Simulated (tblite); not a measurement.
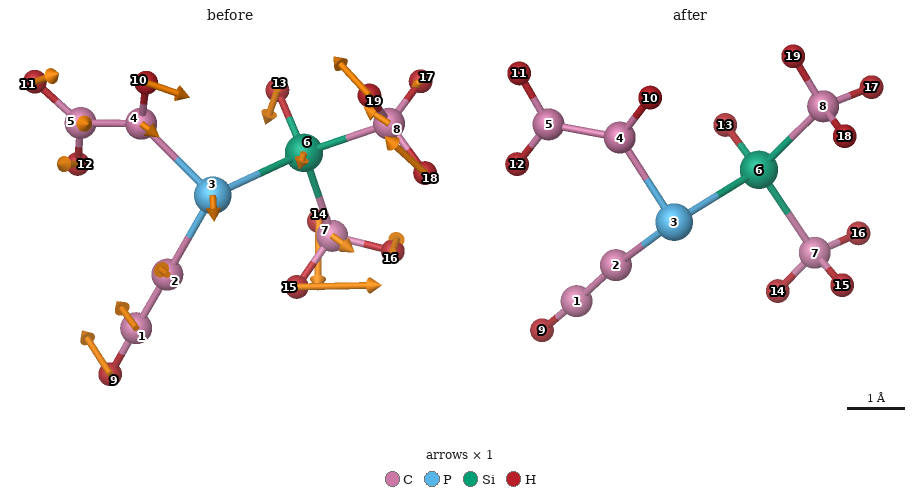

The structure of C6H11PSi before (left) and after (right) a relaxation, at one scale. The orange arrows give the displacements, at their true length.

A ball-and-stick model, seen at a tilt.

Computed with GFN2-xTB geometry optimisation, gas phase (tblite). 

Question: Summarise the run.

Answer: The atom that moves furthest after the best rigid fit is H15 (1.69 Å). Largest moves by element: H 1.69 Å, C 0.86 Å, P 0.48 Å, Si 0.34 Å. Among the contacts that change: C2–P3 1.812 → 1.757 Å, Si6–C8 1.852 → 1.905 Å, P3–Si6 2.228 → 2.263 Å, Si6–C7 1.869 → 1.902 Å. Among the angles between lasting bonds that change: C4–P3–Si6 111.9° → 98.1°, C2–P3–Si6 107.4° → 97.4°, P3–C4–H10 122.1° → 112.9°. Among other motions, groups turn about Si6–C7 by about 60°, P3–Si6 by about 35°, Si6–C8 by about 35°. Over 221 geometry steps the energy falls by 17.8 kcal/mol.

Run time: the GFN2-xTB geometry optimisation behind this (19 atoms in its input) took 3.5 s of wall time on one thread of Arm Neoverse N1, with a peak memory of 0.18 GiB. The host was shared with other jobs, which can slow a run.
